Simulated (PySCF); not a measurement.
## Run report: C3H3FO, excited-state calculation

- system: C3H3FO, SMILES C#CF.C=O
- method: TDDFT CAM-B3LYP/def2-SVPD, vertical, gas phase, core orbitals frozen in the response (PySCF 2.14.0)

The geometry comes from this level: PBE0-D3(BJ)/def2-SVPD.

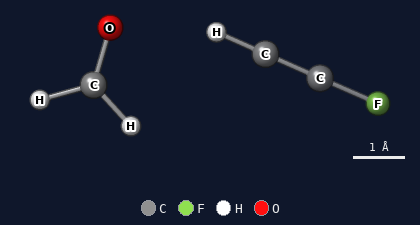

**Figure 1.** The input geometry (ball-and-stick view, seen on its broad side). Bond lengths as drawn: C–C 1.20 Å, C–F 1.27 Å, C–H 1.08 to 1.12 Å and C–O 1.20 Å.

**Input**
```
{"job": {"kind": "uv", "xc": "CAM-B3LYP", "basis": "def2-SVPD", "nstates": 6, "ntriplets": 2}, "charge": 0, "multiplicity": 1, "parts": [{"atoms": "0-3", "charge": 0, "multiplicity": 1}, {"atoms": "4-7", "charge": 0, "multiplicity": 1}]}
C     -0.589985    -0.154584     0.059327
C      0.606293    -0.029172     0.007706
F      1.872205     0.106639    -0.041845
H     -1.662000    -0.261766     0.102704
C     -3.372135    -1.839620    -1.215171
O     -3.599882    -0.992135    -0.395273
H     -2.329389    -2.106791    -1.507770
H     -4.190893    -2.397711    -1.722345
```

The first line tells a small driver script what to run in PySCF; the rest is the geometry in Å.

Machine: 1 CPU thread, shared host.

Run as:
```bash
OMP_NUM_THREADS=1 python <driver script> task.json out
```

**What the program printed**
```
coarse grid: 7296 points
cycle   1  E = -290.5370650892  dE =  6.418e-01  |g| = 8.234e-01  |ddm| = 9.774e+00
cycle   2  E = -290.3007421096  dE =  2.363e-01  |g| = 1.398e+00  |ddm| = 1.665e+00
cycle   3  E = -290.6787928703  dE = -3.781e-01  |g| = 7.780e-02  |ddm| = 1.317e+00
cycle   4  E = -290.6795612987  dE = -7.684e-04  |g| = 4.971e-02  |ddm| = 1.776e-01
cycle   5  E = -290.6799527124  dE = -3.914e-04  |g| = 1.340e-02  |ddm| = 8.122e-02
cycle   6  E = -290.6799905477  dE = -3.784e-05  |g| = 5.329e-03  |ddm| = 5.183e-02
cycle   7  E = -290.6799960955  dE = -5.548e-06  |g| = 1.816e-03  |ddm| = 7.922e-03
final grid: 72552 points
cycle   8  E = -290.7342350464  dE = -1.573e-05  |g| = 2.916e-03  |ddm| = 6.863e-02
cycle   9  E = -290.7342326538  dE =  2.393e-06  |g| = 4.640e-03  |ddm| = 7.248e-03
cycle  10  E = -290.7342369166  dE = -4.263e-06  |g| = 2.368e-04  |ddm| = 4.537e-03
cycle  11  E = -290.7342369300  dE = -1.341e-08  |g| = 1.003e-04  |ddm| = 4.914e-04
cycle  12  E = -290.7342369326  dE = -2.628e-09  |g| = 2.868e-05  |ddm| = 1.686e-04
cycle  13  E = -290.7342369328  dE = -1.477e-10  |g| = 1.376e-05  |ddm| = 3.782e-05
converged SCF energy = -290.7342369328

Static polarisability (au): isotropic 41.242, principal 29.857 39.174 54.696

Singlet excitations
state   eV       nm        f      main configurations
  1   4.0868    303.4   0.00002   H-2->L 0.96
  2   6.7124    184.7   0.00021   H-1->L 0.97
  3   6.7229    184.4   0.00004   H->L 1.00
  4   7.0433    176.0   0.04189   H->L+1 0.78, H->L+2 0.16
  5   7.0588    175.6   0.04458   H-1->L+1 0.73, H-1->L+2 0.17
  6   7.0765    175.2   0.00257   H-1->L+4 0.29, H->L+5 0.25, H->L+3 0.25

Triplet excitations (Tamm-Dancoff, eV): 3.4310 5.8280

== part 1 alone, relaxed ==
coarse grid: 3880 points
cycle   1  E = -176.2896572547  dE =  4.434e-01  |g| = 4.099e-01  |ddm| = 6.316e+00
cycle   2  E = -176.2736149031  dE =  1.604e-02  |g| = 4.820e-01  |ddm| = 1.239e+00
cycle   3  E = -176.3227612369  dE = -4.915e-02  |g| = 8.769e-02  |ddm| = 7.181e-01
cycle   4  E = -176.3245606761  dE = -1.799e-03  |g| = 3.049e-02  |ddm| = 1.104e-01
cycle   5  E = -176.3247104792  dE = -1.498e-04  |g| = 6.959e-03  |ddm| = 6.100e-02
cycle   6  E = -176.3247197326  dE = -9.253e-06  |g| = 1.324e-03  |ddm| = 3.337e-02
final grid: 39392 points
cycle   7  E = -176.3522510217  dE = -9.594e-06  |g| = 1.017e-03  |ddm| = 4.558e-02
cycle   8  E = -176.3522508477  dE =  1.740e-07  |g| = 1.422e-03  |ddm| = 3.082e-03
cycle   9  E = -176.3522513009  dE = -4.532e-07  |g| = 1.250e-04  |ddm| = 1.607e-03
cycle  10  E = -176.3522513055  dE = -4.537e-09  |g| = 4.810e-05  |ddm| = 2.904e-04
cycle  11  E = -176.3522513059  dE = -3.945e-10  |g| = 1.730e-05  |ddm| = 4.950e-05
converged SCF energy = -176.3522513059

Static polarisability (au): isotropic 23.036, principal 18.096 18.096 32.915

Singlet excitations
state   eV       nm        f      main configurations
  1   7.1035    174.5   0.00001   H->L+2 0.48, H-1->L+3 0.48
  2   7.1882    172.5   0.04624   H-1->L 0.72, H->L 0.24
  3   7.1882    172.5   0.04624   H->L 0.72, H-1->L 0.24
  4   7.3698    168.2   0.00000   H->L+2 0.49, H-1->L+3 0.49
  5   7.3699    168.2   0.00000   H-1->L+2 0.49, H->L+3 0.49
  6   8.7771    141.3   0.00744   H-1->L+1 0.89

Triplet excitations (Tamm-Dancoff, eV): 5.8292 6.3941

== part 2 alone, relaxed ==
coarse grid: 3416 points
cycle   1  E = -114.2374107017  dE =  1.950e-01  |g| = 7.274e-01  |ddm| = 2.151e+00
cycle   2  E = -114.0100839261  dE =  2.273e-01  |g| = 1.338e+00  |ddm| = 1.256e+00
cycle   3  E = -114.3502419437  dE = -3.402e-01  |g| = 3.195e-02  |ddm| = 8.212e-01
cycle   4  E = -114.3504624489  dE = -2.205e-04  |g| = 1.234e-02  |ddm| = 3.910e-02
cycle   5  E = -114.3504947917  dE = -3.234e-05  |g| = 3.826e-03  |ddm| = 1.246e-02
cycle   6  E = -114.3504984061  dE = -3.614e-06  |g| = 1.069e-03  |ddm| = 4.332e-03
final grid: 33160 points
cycle   7  E = -114.3762803672  dE = -5.209e-06  |g| = 2.382e-03  |ddm| = 1.532e-02
cycle   8  E = -114.3762786720  dE =  1.695e-06  |g| = 3.929e-03  |ddm| = 3.949e-03
cycle   9  E = -114.3762814559  dE = -2.784e-06  |g| = 8.327e-05  |ddm| = 2.263e-03
cycle  10  E = -114.3762814579  dE = -2.028e-09  |g| = 4.944e-05  |ddm| = 1.537e-04
cycle  11  E = -114.3762814586  dE = -6.373e-10  |g| = 9.664e-06  |ddm| = 6.020e-05
converged SCF energy = -114.3762814586

Static polarisability (au): isotropic 17.442, principal 12.755 17.604 21.968

Singlet excitations
state   eV       nm        f      main configurations
  1   3.9878    310.9   0.00000   H->L 0.99
  2   7.4532    166.4   0.02875   H->L+1 0.97
  3   8.8923    139.4   0.06053   H->L+3 0.94
  4   9.0103    137.6   0.10711   H->L+2 0.99
  5   9.2101    134.6   0.00031   H-2->L 0.98
  6   9.5344    130.0   0.00000   H->L+4 0.99

Triplet excitations (Tamm-Dancoff, eV): 3.3243 5.9679
```

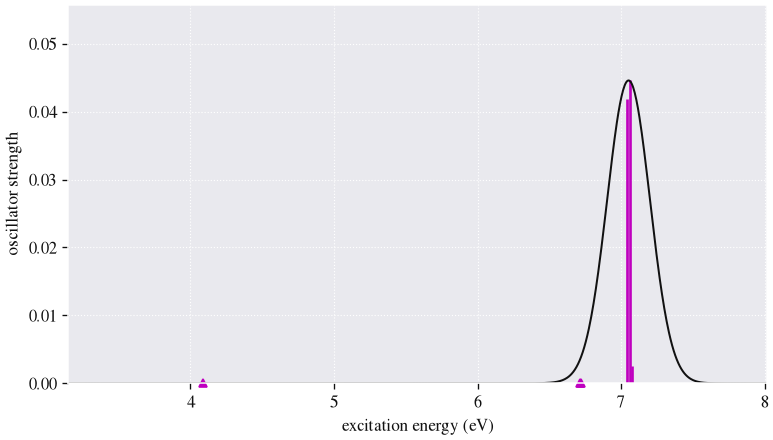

**Figure 2.** Computed excitations as sticks (degenerate states added up, dark ones marked on the axis), with a Gaussian envelope of 0.35 eV full width at half maximum, scaled to the tallest. Of the 6 states the lowest lies at 4.09 eV (f = 0.000); the strongest line is at 7.06 eV, or 176 nm (f = 0.045).

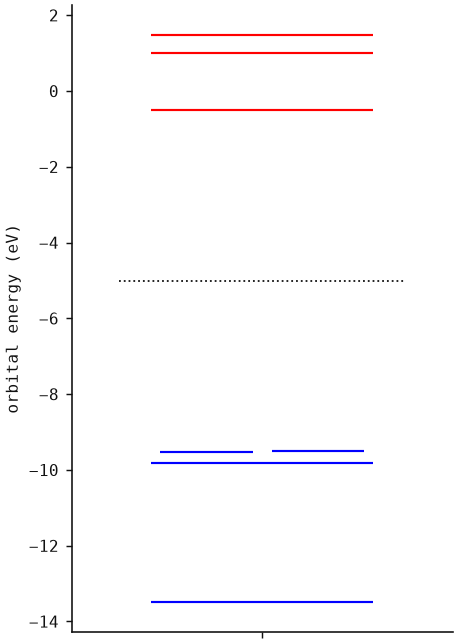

**Figure 3.** Orbital energies near the frontier; the dotted line parts filled from empty levels, and levels within 0.02 eV of each other stand side by side. Highest filled −9.51 eV, lowest empty −0.50 eV, 9.01 eV apart.

**Summary**

| quantity | value |
| --- | --- |
| outcome | converged |
| total energy | −290.734237 hartree |
| HOMO | −9.51 eV |
| LUMO | −0.50 eV |
| dipole moment | 2.76 D |
| mean polarisability | 41.24 a.u. |
| lowest singlet excitation | 4.09 eV |
| wall time | 11 s |
| peak memory | 0.62 GiB |

Hardware used: one thread of Arm Neoverse V2. The machine was shared with other jobs.
